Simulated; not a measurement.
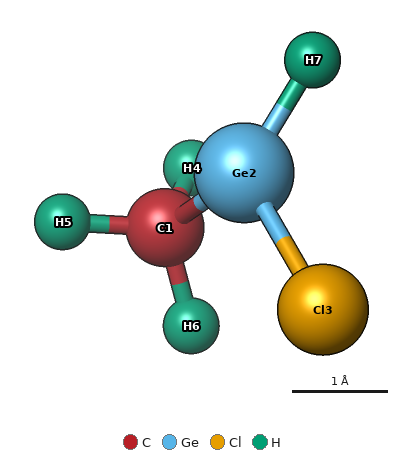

Figure 1. The input geometry of run 1 (ball-and-stick view, seen at a tilt; atoms are numbered from 1 in the order of the input). Sticks mark near contacts.

## CH$_{4}$ClGe: a changed input and its effect

System: CH$_{4}$ClGe, multiplicity 2, SMILES [CH3][GeH][Cl].
Method of run 1: UKS PBE0-D4/def2-TZVP.

Text and figures count atoms from 1; the logs count them from 0 in places.

The input, run 1:
```yaml
crystal:
  periodic: [false, false, false]
  atoms:
    - { symbol: C, position_ang: [-0.314429, 0.121911, -1.250978] }
    - { symbol: Ge, position_ang: [0.987215, -0.537223, -0.209468] }
    - { symbol: Cl, position_ang: [0.915734, -2.519386, 0.080919] }
    - { symbol: H, position_ang: [0.110591, 0.818128, -1.97518] }
    - { symbol: H, position_ang: [-1.034572, 0.646322, -0.619268] }
    - { symbol: H, position_ang: [-0.818105, -0.688532, -1.776128] }
    - { symbol: H, position_ang: [2.281379, -0.036812, -0.263226] }
magnetization:
  spin_polarized: true
  initial_magnetization: 1
basis:
  gaussian: { orbitals: def2-TZVP }
hamiltonian:
  xc: pbe0
  dispersion: d4
output:
  forces: true
```

Command:
```bash
dft run input.yaml --threads 1 --pin off --max-ram 2560MiB --backend cpu --events-out ev --progress --plain --runs-dir out
```

Hardware: 1 thread of Arm Neoverse N1, 98 GiB of memory available, shared host.

Output (run 1):
```
Engine: dft, aarch64-unknown-linux-gnu
Functional definition: PBE0
  parameter a = 0.25
  parameter kappa = 0.804
  parameter beta = 0.06672455060314922
  exchange = (1 - a)*pbe_x(kappa = kappa, mu = beta*pi^2/3) + a*exact_x
  correlation = pbe_c(beta = beta)
1025 factors; their error is unknown
mean field evaluation 1: about -70124.9568 eV, gradient 3.6e1 eV
mean field evaluation 2: about -70122.8042 eV, gradient 4.0e1 eV
mean field evaluation 4: about -70130.3309 eV, gradient 1.3e0 eV
mean field evaluation 8: about -70130.3343 eV, gradient 3.2e-2 eV
mean field evaluation 16: about -70130.6354 eV, gradient 5.1e-5 eV
mean field -70130.63542833 eV, -2577.2533157392 hartree, gradient 1.0e-5 eV, S^2 0.752394; 0 other end points of the search recorded, 0 dependent functions left out
the calculation of the forces begins
reference -70130.63545545 eV, -2577.2533167356 hartree; 30, 29 occupied and 110, 111 virtual orbitals, 1025 factors
Total energy: -70130.75059072 eV, -2577.2575478790 hartree
Atom 0 at    -0.314429     0.121911    -1.250978 Å, force    -2.264947     1.118264    -2.045013 eV/Å
Atom 1 at     0.987215    -0.537223    -0.209468 Å, force    -0.548343     1.120068     2.781588 eV/Å
Atom 2 at     0.915734    -2.519386     0.080919 Å, force    -0.025425    -3.440627     0.250079 eV/Å
Atom 3 at     0.110591     0.818128    -1.975180 Å, force    -0.212875     0.077015    -0.098496 eV/Å
Atom 4 at    -1.034572     0.646322    -0.619268 Å, force    -0.091317     0.011066    -0.257616 eV/Å
Atom 5 at    -0.818105    -0.688532    -1.776128 Å, force    -0.168091     0.096552    -0.133913 eV/Å
Atom 6 at     2.281379    -0.036812    -0.263226 Å, force     3.310997     1.017663    -0.496629 eV/Å
Dipole moment:    -0.114537     0.309952    -0.253154 e Å
```

The input of run 2 differs as follows (lines with − go, lines with + come):
```diff
-    - { symbol: C, position_ang: [-0.314429, 0.121911, -1.250978] }
+    - { symbol: C, position_ang: [-0.355838, 0.108231, -1.497486] }
-    - { symbol: Cl, position_ang: [0.915734, -2.519386, 0.080919] }
-    - { symbol: H, position_ang: [0.110591, 0.818128, -1.97518] }
-    - { symbol: H, position_ang: [-1.034572, 0.646322, -0.619268] }
-    - { symbol: H, position_ang: [-0.818105, -0.688532, -1.776128] }
-    - { symbol: H, position_ang: [2.281379, -0.036812, -0.263226] }
+    - { symbol: Cl, position_ang: [0.972184, -2.715384, -0.088031] }
+    - { symbol: H, position_ang: [0.117509, 0.773899, -2.220436] }
+    - { symbol: H, position_ang: [-1.129247, 0.652622, -0.951459] }
+    - { symbol: H, position_ang: [-0.80768, -0.734578, -2.018834] }
+    - { symbol: H, position_ang: [2.457463, -0.035375, -0.403287] }
```

Predict how the results change.

With the same method and basis, run 2 lies 21.1 kcal/mol lower. The largest force goes from 3.499 to 0.469 eV/Å.

Output (run 2):
```
Engine: dft, aarch64-unknown-linux-gnu
Functional definition: PBE0
  parameter a = 0.25
  parameter kappa = 0.804
  parameter beta = 0.06672455060314922
  exchange = (1 - a)*pbe_x(kappa = kappa, mu = beta*pi^2/3) + a*exact_x
  correlation = pbe_c(beta = beta)
1025 factors; their error is unknown
mean field evaluation 1: about -70125.5692 eV, gradient 3.6e1 eV
mean field evaluation 2: about -70121.9896 eV, gradient 4.3e1 eV
mean field evaluation 4: about -70131.2399 eV, gradient 1.5e0 eV
mean field evaluation 8: about -70131.2508 eV, gradient 1.1e-1 eV
mean field evaluation 16: about -70131.5537 eV, gradient 2.3e-4 eV
mean field -70131.55371906 eV, -2577.2870623011 hartree, gradient 2.1e-5 eV, S^2 0.751870; 0 other end points of the search recorded, 0 dependent functions left out
the calculation of the forces begins
reference -70131.55374657 eV, -2577.2870633120 hartree; 30, 29 occupied and 110, 111 virtual orbitals, 1025 factors
Total energy: -70131.66448771 eV, -2577.2911329738 hartree
Atom 0 at    -0.355838     0.108231    -1.497486 Å, force     0.181128    -0.075538    -0.005902 eV/Å
Atom 1 at     0.987215    -0.537223    -0.209468 Å, force    -0.073816     0.107460     0.450120 eV/Å
Atom 2 at     0.972184    -2.715384    -0.088031 Å, force     0.071340     0.268579    -0.191125 eV/Å
Atom 3 at     0.117509     0.773899    -2.220436 Å, force    -0.010786     0.018723     0.000897 eV/Å
Atom 4 at    -1.129247     0.652622    -0.951459 Å, force     0.058582    -0.043507    -0.051911 eV/Å
Atom 5 at    -0.807680    -0.734578    -2.018834 Å, force    -0.000959    -0.041735     0.007274 eV/Å
Atom 6 at     2.457463    -0.035375    -0.403287 Å, force    -0.225488    -0.233982    -0.209353 eV/Å
Dipole moment:    -0.127128     0.459385    -0.196741 e Å
```

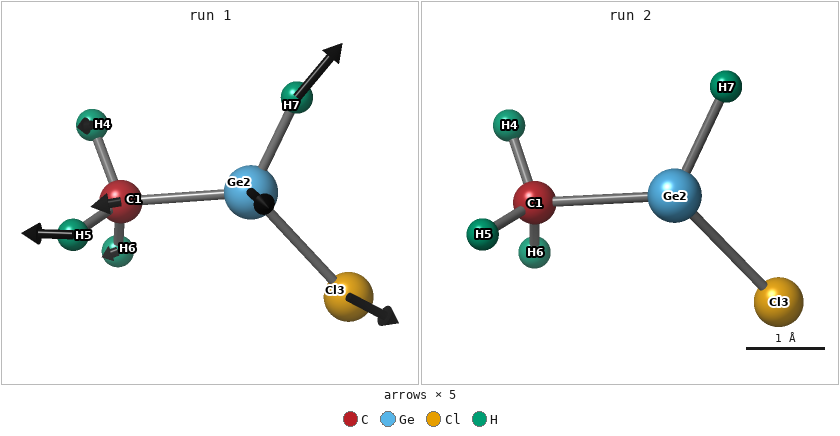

Figure 2. The two input geometries at one scale (ball-and-stick view, seen at a tilt). The black arrows on the first give the shifts of the atoms after the best rigid fit, magnified 5 times. H7 moves most after the best rigid fit: 0.18 Å. Largest moves by element: H 0.18 Å, Ge 0.18 Å, Cl 0.17 Å, C 0.08 Å. Among the contacts that change: C1–Ge2 1.793 → 1.970 Å, Ge2–Cl3 2.005 → 2.182 Å, Ge2–H7 1.389 → 1.566 Å.

The two runs side by side:

| quantity | run 1 | run 2 |
| --- | --- | --- |
| outcome | converged | converged |
| total energy (hartree) | −2577.257548 | −2577.291133 |
| ⟨S²⟩ | 0.752 | 0.752 |
| largest force (eV/Å) | 3.499 | 0.469 |
| basis functions | 140 | 140 |
| wall time (shared host) | 16 s | 17 s |
